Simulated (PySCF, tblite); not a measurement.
**C6H9AsBN: geometry, infrared bands and NMR shifts**

What infrared bands and NMR shifts should C6H9AsBN (`CC(C)C#CB([AsH2])C#N`) show?

The runs use tblite 0.8.0 and PySCF 2.14.0, with density-fitted response routines of our own; the level of theory stands in each step. All values are computed, except where a source is named. Atoms count from 0, in the outputs and in this text.

## Step 1: The molecule as given

18 atoms, charge 0, multiplicity 1; geometry from: force field or distance geometry start.

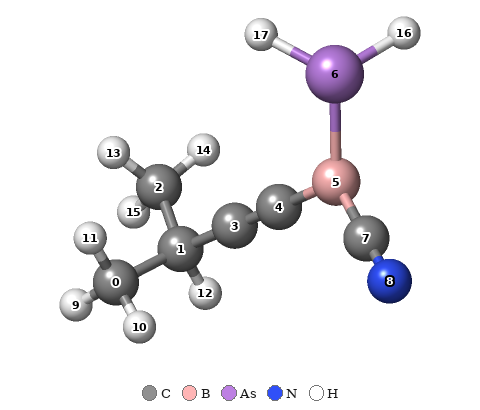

The starting geometry (carbon grey, boron pink, arsenic purple, nitrogen blue, hydrogen white), atoms numbered; sticks join atoms by distance.

## Step 2: Geometry optimisation with GFN2-xTB

The job: settings as JSON, then the geometry in Å.

```
{"job": {"kind": "relax", "xc": "GFN2-xTB", "basis": "xTB"}, "charge": 0, "multiplicity": 1}
C     -2.122600    -0.730800     1.075500
C     -1.633000    -0.288100    -0.300800
C     -2.092600     1.058100    -0.687300
C     -0.174400    -0.360100    -0.259300
C      1.030700    -0.428200    -0.204800
B      2.579600    -0.492200    -0.152700
As     3.661200     1.191600     0.330100
C      3.280400    -1.826100     0.238800
N      3.814200    -2.831000     0.527900
H     -3.226200    -0.769900     1.048300
H     -1.680800    -1.740100     1.265000
H     -1.767400     0.005700     1.829300
H     -1.988100    -1.025200    -1.029600
H     -2.173800     1.763400     0.164900
H     -1.537600     1.557300    -1.494200
H     -3.161500     0.950200    -1.036800
H      4.417000     1.689100    -0.926000
H      2.766100     2.282600     0.975400
```

The run is started by

```console
$ OMP_NUM_THREADS=1 python probes_run.py task.json out
```

One launch serves the whole session: the jobs run in the order shown.

The log of the run:

```text
step      E/eV     max force
  0    -647.40330    2.978
  1    -647.54476    6.972
  2    -647.80580    2.105
  3    -647.93964    3.521
  4    -648.16428    1.544
  5    -648.29257    0.938
  6    -648.37736    0.743
  7    -648.43228    0.609
  8    -648.46732    0.421
  9    -648.47836    0.361
 10    -648.49171    0.328
 11    -648.50561    0.364
 12    -648.52176    0.354
 13    -648.53351    0.289
 14    -648.54253    0.322
 15    -648.55169    0.360
 16    -648.56179    0.294
 17    -648.57083    0.279
 18    -648.57759    0.200
 19    -648.58242    0.204
 20    -648.58686    0.179
 21    -648.59247    0.222
 22    -648.59957    0.198
 23    -648.60685    0.203
 24    -648.61297    0.196
 25    -648.61803    0.175
 26    -648.62171    0.155
 27    -648.62429    0.187
 28    -648.62644    0.177
 29    -648.62848    0.220
 30    -648.63035    0.110
 31    -648.63231    0.116
 32    -648.63345    0.161
 33    -648.63572    0.165
 34    -648.63771    0.110
 35    -648.63954    0.137
 36    -648.64100    0.165
 37    -648.64258    0.151
 38    -648.64450    0.136
 39    -648.64688    0.140
 40    -648.64927    0.106
 41    -648.65115    0.137
 42    -648.65259    0.158
 43    -648.65417    0.112
 44    -648.65624    0.134
 45    -648.65824    0.329
 46    -648.66099    0.140
 47    -648.66383    0.140
 48    -648.66859    0.245
 49    -648.67135    0.233
 50    -648.67579    0.118
 51    -648.67823    0.106
 52    -648.67973    0.099
 53    -648.68065    0.116
 54    -648.68152    0.103
 55    -648.68262    0.062
 56    -648.68309    0.056
 57    -648.68378    0.064
 58    -648.68433    0.062
 59    -648.68495    0.057
 60    -648.68552    0.052
 61    -648.68614    0.065
 62    -648.68694    0.075
 63    -648.68799    0.071
 64    -648.68902    0.071
 65    -648.68967    0.046
 66    -648.68997    0.043
 67    -648.69020    0.054
 68    -648.69046    0.066
 69    -648.69105    0.058
 70    -648.69139    0.043
 71    -648.69168    0.040
 72    -648.69190    0.037
 73    -648.69217    0.039
 74    -648.69251    0.040
 75    -648.69292    0.046
 76    -648.69335    0.045
 77    -648.69379    0.057
 78    -648.69424    0.051
 79    -648.69462    0.041
 80    -648.69492    0.050
 81    -648.69514    0.055
 82    -648.69536    0.043
 83    -648.69557    0.035
 84    -648.69576    0.027
 85    -648.69592    0.023
 86    -648.69601    0.024
 87    -648.69614    0.025
 88    -648.69625    0.025
 89    -648.69634    0.027
 90    -648.69641    0.029
 91    -648.69649    0.029
 92    -648.69661    0.025
 93    -648.69677    0.048
 94    -648.69691    0.054
 95    -648.69701    0.048
 96    -648.69707    0.018
 97    -648.69712    0.013
 98    -648.69716    0.019
 99    -648.69720    0.013
100    -648.69723    0.016
101    -648.69726    0.017
102    -648.69729    0.025
103    -648.69733    0.032
104    -648.69737    0.028
105    -648.69740    0.021
106    -648.69742    0.043
107    -648.69744    0.019
108    -648.69746    0.021
109    -648.69750    0.023
110    -648.69753    0.018
111    -648.69758    0.019
112    -648.69764    0.022
113    -648.69773    0.023
114    -648.69781    0.020
115    -648.69787    0.021
116    -648.69792    0.025
117    -648.69798    0.034
118    -648.69807    0.037
119    -648.69815    0.025
120    -648.69820    0.013
121    -648.69822    0.010
122    -648.69824    0.010
123    -648.69827    0.012
124    -648.69830    0.010
125    -648.69832    0.010
126    -648.69833    0.009
```

Along the way: (not every step is listed)

```
step  energy from step 0 (eV)  largest force (eV/Å)
   0                   0.0000                2.9784
   1                  -0.1415                6.9716
   2                  -0.4025                2.1047
   3                  -0.5363                3.5211
   4                  -0.7610                1.5440
   5                  -0.8893                0.9384
   6                  -0.9741                0.7431
   7                  -1.0290                0.6090
   8                  -1.0640                0.4207
  19                  -1.1791                0.2035
  30                  -1.2271                0.1099
  41                  -1.2479                0.1375
  52                  -1.2764                0.0990
  63                  -1.2847                0.0708
  74                  -1.2892                0.0404
  85                  -1.2926                0.0228
  96                  -1.2938                0.0184
 107                  -1.2941                0.0186
 118                  -1.2948                0.0369
 121                  -1.2949                0.0103
 122                  -1.2949                0.0103
 123                  -1.2950                0.0124
 124                  -1.2950                0.0102
 125                  -1.2950                0.0098
 126                  -1.2950                0.0090
```

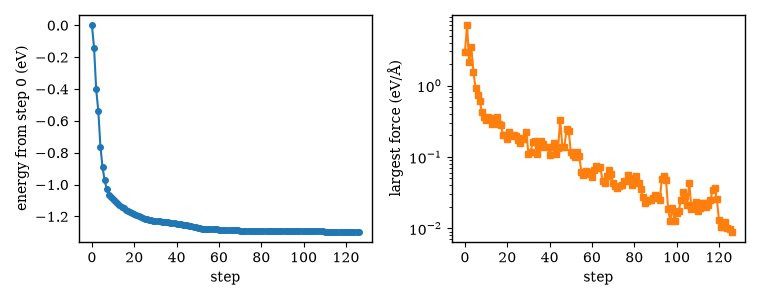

Energy and force, step by step.

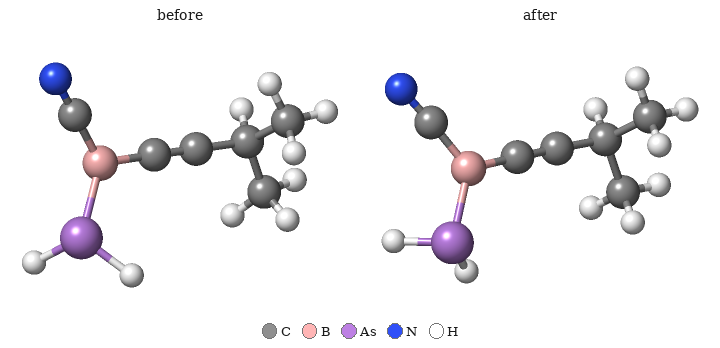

The geometry before (left) and after (right).

Close pairs (by a distance rule), those that changed most:

```
   bond  before (Å)  after (Å)  change (Å)
  C4–B5       1.551      1.488      -0.063
  C1–C2       1.474      1.532      +0.057
As6–H17       1.552      1.504      -0.048
As6–H16       1.548      1.501      -0.047
 C2–H15       1.130      1.088      -0.042
  B5–C7       1.557      1.515      -0.042
 B5–As6       2.059      2.019      -0.040
 C0–H10       1.118      1.088      -0.030
```

The next job starts from the end point, and lists it.

## Step 3: Vibrational analysis with GFN2-xTB

The job: settings as JSON, then the geometry in Å.

```
{"job": {"kind": "ir", "xc": "GFN2-xTB", "basis": "xTB"}, "charge": 0, "multiplicity": 1}
C     -2.247713    -0.794846     1.049890
C     -1.599144    -0.325523    -0.257882
C     -2.068203     1.083298    -0.633035
C     -0.158557    -0.351074    -0.109910
C      1.044520    -0.349845     0.039277
B      2.523188    -0.325537     0.204793
As     3.527080     1.358339     0.686408
C      3.307325    -1.617830     0.099656
N      3.950489    -2.568206     0.015794
H     -3.330934    -0.782754     0.951213
H     -1.929739    -1.805633     1.295868
H     -1.964876    -0.135639     1.868107
H     -1.875082    -1.022773    -1.059890
H     -1.802763     1.792176     0.148983
H     -1.603674     1.405134    -1.562741
H     -3.148088     1.094284    -0.763144
H      4.608254     1.133977    -0.330855
H      2.759158     2.218769    -0.278830
```

The log of the run:

```text
mode    cm-1     km/mol
  1       5.6      0.48
  2      42.7      0.40
  3      63.2      1.13
  4      85.8      4.51
  5     119.2      0.99
  6     139.5      1.77
  7     169.7      7.97
  8     195.2      0.09
  9     235.2      3.34
 10     253.7      5.26
 11     283.5      4.73
 12     344.5      2.96
 13     355.8      1.15
 14     424.2     16.25
 15     451.2      0.90
 16     487.4      1.00
 17     523.8      0.48
 18     639.8      5.17
 19     663.4     31.23
 20     774.6     37.49
 21     908.6     15.73
 22     946.5      2.75
 23     969.5     22.19
 24     984.8      0.20
 25    1000.4    212.07
 26    1089.6      1.15
 27    1125.8      3.29
 28    1158.3      5.75
 29    1229.0     11.73
 30    1277.5      1.18
 31    1322.0     24.44
 32    1401.8      3.35
 33    1415.1      0.79
 34    1488.7      1.94
 35    1491.9      0.41
 36    1497.2      5.28
 37    1503.3      4.50
 38    1897.7    576.86
 39    1914.3    688.11
 40    2269.4    277.95
 41    2314.8     90.21
 42    2898.5     34.24
 43    3030.7      7.82
 44    3032.0      0.56
 45    3035.0     77.94
 46    3037.6     58.33
 47    3039.8     24.44
 48    3041.5     29.01
```

Which atoms move in the most intense modes:

```
cm⁻¹  km/mol                                  atoms
 775    37.5                       B5 39 %, C1 17 %
1000   212.1                     H16 47 %, H17 47 %
1898   576.9                               H17 96 %
1914   688.1                               H16 96 %
2269   277.9                       C3 51 %, C4 47 %
2315    90.2                       C7 58 %, N8 41 %
3035    77.9  H11 31 %, H15 20 %, H13 19 %, H9 19 %
3038    58.3  H14 25 %, H9 19 %, H11 18 %, H10 18 %
```

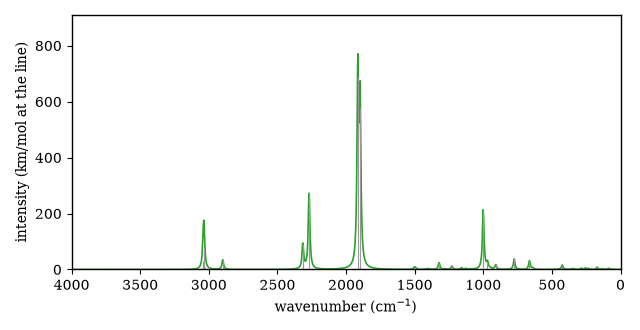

The infrared spectrum from these modes, unscaled. Lines are broadened to a width of 14 cm⁻¹ (Lorentzian).

## Step 4: Shielding tensors: PBE0/pcSseg-1

The job, as its differences from that of step 3:

```diff
@@ -1,2 +1,2 @@
-{"job": {"kind": "ir", "xc": "GFN2-xTB", "basis": "xTB"}, "charge": 0, "multiplicity": 1}
+{"job": {"kind": "nmr", "xc": "PBE0", "basis": "pcSseg-1"}, "charge": 0, "multiplicity": 1}
 C     -2.247713    -0.794846     1.049890
```

Method: GIAO PBE0/pcSseg-1 NMR shielding, non-relativistic, gas phase.

The log of the run:

```text
coarse grid: 70960 points
cycle   1  E = -2548.4760921623  dE =  1.779e-01  |g| = 8.064e-01  |ddm| = 4.263e+00
cycle   2  E = -2548.4166626991  dE =  5.943e-02  |g| = 8.446e-01  |ddm| = 1.044e+00
cycle   3  E = -2548.5130188196  dE = -9.636e-02  |g| = 3.875e-01  |ddm| = 7.215e-01
cycle   4  E = -2548.5437172085  dE = -3.070e-02  |g| = 9.734e-02  |ddm| = 2.579e-01
cycle   5  E = -2548.5452889504  dE = -1.572e-03  |g| = 3.963e-02  |ddm| = 9.303e-02
cycle   6  E = -2548.5456610713  dE = -3.721e-04  |g| = 1.004e-02  |ddm| = 3.441e-02
cycle   7  E = -2548.5456888973  dE = -2.783e-05  |g| = 1.837e-03  |ddm| = 1.308e-02
cycle   8  E = -2548.5456899638  dE = -1.067e-06  |g| = 5.925e-04  |ddm| = 3.531e-03
final grid: 150872 points
cycle   9  E = -2548.5456958832  dE = -8.803e-09  |g| = 7.009e-04  |ddm| = 2.976e-03
cycle  10  E = -2548.5456957823  dE =  1.009e-07  |g| = 9.341e-04  |ddm| = 1.791e-03
cycle  11  E = -2548.5456959991  dE = -2.168e-07  |g| = 2.271e-04  |ddm| = 1.026e-03
cycle  12  E = -2548.5456960119  dE = -1.275e-08  |g| = 2.632e-05  |ddm| = 1.707e-04
cycle  13  E = -2548.5456960120  dE = -1.487e-10  |g| = 1.150e-05  |ddm| = 2.736e-05
converged SCF energy = -2548.5456960120

GIAO shielding tensors (ppm)
atom      isotropic    diamagn.    paramagn.     s11        s22        s33       span
  0 C      163.160     247.603     -84.443    147.045    155.986    186.448     39.403
  1 C      159.804     246.255     -86.450    153.936    159.987    165.491     11.555
  2 C      161.965     248.128     -86.163    146.835    153.779    185.282     38.447
  3 C       12.333     274.308    -261.975    -43.573    -18.391     98.962    142.535
  4 C       87.187     260.598    -173.411     -6.336     11.714    256.183    262.519
  5 B       34.432     193.257    -158.825    -82.997     53.052    133.242    216.238
  6 As    1702.670    2877.724   -1175.055   1404.672   1730.800   1972.537    567.865
  7 C       57.071     259.971    -202.900    -65.055    -59.804    296.073    361.128
  8 N     -132.454     337.634    -470.088   -286.825   -228.835    118.300    405.125
  9 H       30.444      29.140       1.304     26.164     28.050     37.119     10.955
 10 H       30.100      30.008       0.093     25.735     27.926     36.640     10.905
 11 H       30.471      30.583      -0.111     27.278     29.091     35.045      7.767
 12 H       28.641      31.004      -2.363     25.330     26.134     34.459      9.128
 13 H       30.395      30.987      -0.591     27.579     28.733     34.874      7.295
 14 H       30.050      30.679      -0.629     26.079     28.008     36.063      9.984
 15 H       30.508      29.629       0.879     26.172     28.102     37.250     11.078
 16 H       28.212      26.984       1.228     21.348     23.888     39.400     18.052
 17 H       28.296      30.105      -1.809     20.997     25.033     38.858     17.861
```

Run time: 93 s. Hardware: 1 thread of Arm Neoverse N1, shared host; peak memory 1.1 GiB.

The references, computed at this level on geometries of the same kind, shield at (ppm): ¹H TMS 31.72, ¹³C TMS 186.9, ¹⁵N NH3 267.7, ¹¹B BF3·OEt2 100.1, ⁷⁵As AsH3 1989. Their shielding less the atom's gives the shift. The references are single molecules in the gas phase, so shifts against H2O, NH3, PH3, H3PO4 or CFCl3 are not on the usual liquid scales and can be off by tens of ppm. Shifts against hydride references such as AlH4− lie on their own scale. Atoms listed in one row are averaged.

```
                      atoms                         environment  σ (ppm)  δ (ppm)
                         C3                       alkyne carbon     12.3    174.6
                         C7                      nitrile carbon     57.1    129.9
                         C4                       alkyne carbon     87.2     99.7
                         C1                  propargylic sp3 CH    159.8     27.1
                     C0, C2                       methyl carbon    162.6     24.4
                   H16, H17  hydrogen on an arsenic bonded to B    28.25     3.46
                        H12    hydrogen on a propargylic sp3 CH    28.64     3.08
H9, H10, H11, H13, H14, H15         hydrogen on a methyl carbon    30.33     1.39
                         B5             boron bonded to 2 C, As     34.4     65.6
                        As6            arsenic bonded to B, 2 H     1703      286
                         N8                    nitrile nitrogen   -132.5    400.2
```

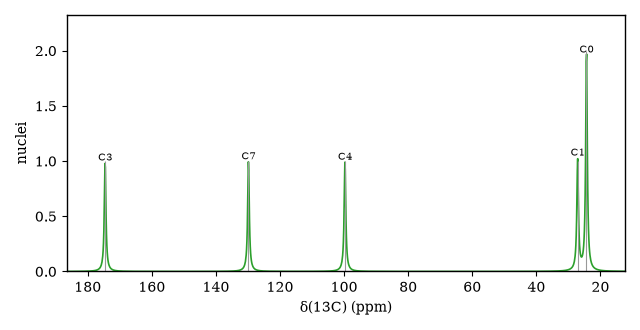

¹³C lines at the computed shifts, without couplings. Lines are broadened to a width of 0.60 ppm (Lorentzian).

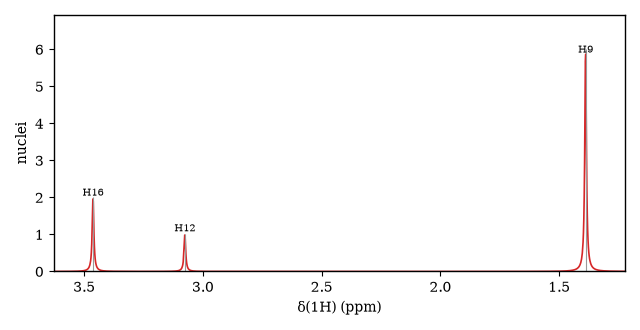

¹H lines at the computed shifts, without couplings. Lines are broadened to a width of 0.01 ppm (Lorentzian).

Charges from the same density, by scheme (e):

```
 atoms  Mulliken    IAO  Hirshfeld  ESP fit
C0, C2     -0.21  -0.41      -0.11    -0.52
    C1     -0.39  -0.11       0.00     0.61
    C3      0.11   0.05       0.02    -0.20
    C4     -0.31  -0.17      -0.14    -0.23
    B5      0.48   0.00       0.13     0.26
   As6     -0.21   0.16       0.09    -0.13
    C7     -0.07   0.05       0.00     0.26
    N8     -0.22  -0.19      -0.19    -0.40
```

IAO charges:

C0 -0.41; C1 -0.11; C2 -0.41; C3 0.05; C4 -0.17; B5 0.00; As6 0.16; C7 0.05; N8 -0.19; H9 0.15; H10 0.15; H11 0.15; H12 0.17; H13 0.15; H14 0.15; H15 0.14; H16 -0.01; H17 -0.01

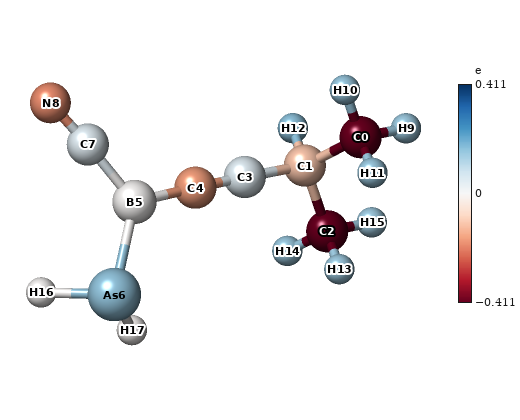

IAO charges, as colours on the atoms.

Mayer bond orders: C0–C1 1.03, C1–C2 1.03, C1–C3 0.98, C3–C4 2.54, C4–B5 1.12, B5–As6 1.01, B5–C7 0.94, C7–N8 2.87.

## Step 5: Summary of results

| quantity | value |
| --- | --- |
| strongest single infrared mode (GFN2-xTB) | 1914 cm⁻¹, 688 km/mol |
| zero-point energy (GFN2-xTB) | 80.9 kcal/mol |
| ¹³C shifts against TMS (PBE0/pcSseg-1, means over atoms taken as alike) | 174.6, 129.9, 99.7, 27.1, 24.4 ppm |
| ¹H shifts against TMS (PBE0/pcSseg-1, means over atoms taken as alike) | 3.46, 3.08, 1.39 ppm |
| ¹¹B shifts against BF3·OEt2 (PBE0/pcSseg-1) | 65.6 ppm |
| ⁷⁵As shifts against AsH3 (PBE0/pcSseg-1) | 286 ppm |
| ¹⁵N shifts against NH3 (PBE0/pcSseg-1) | 400.2 ppm |

**Reading.** Over 126 steps the energy fell by 1.295 eV; of the close pairs, C4–B5 changed most, 1.551 to 1.488 Å. All 48 modes are real, so the xTB geometry is a minimum. The strongest single mode, at 1914 cm⁻¹, moves mainly H16. GFN2-xTB is a fitted tight-binding method: band positions and strengths are rough. Its intensities can rank the bands wrongly. At PBE0/pcSseg-1: The widest tensor belongs to As6: span 568 ppm, with a paramagnetic part of -1175 ppm. Spin-orbit coupling is left out, which matters for shieldings and couplings at and beside the heavy atoms.
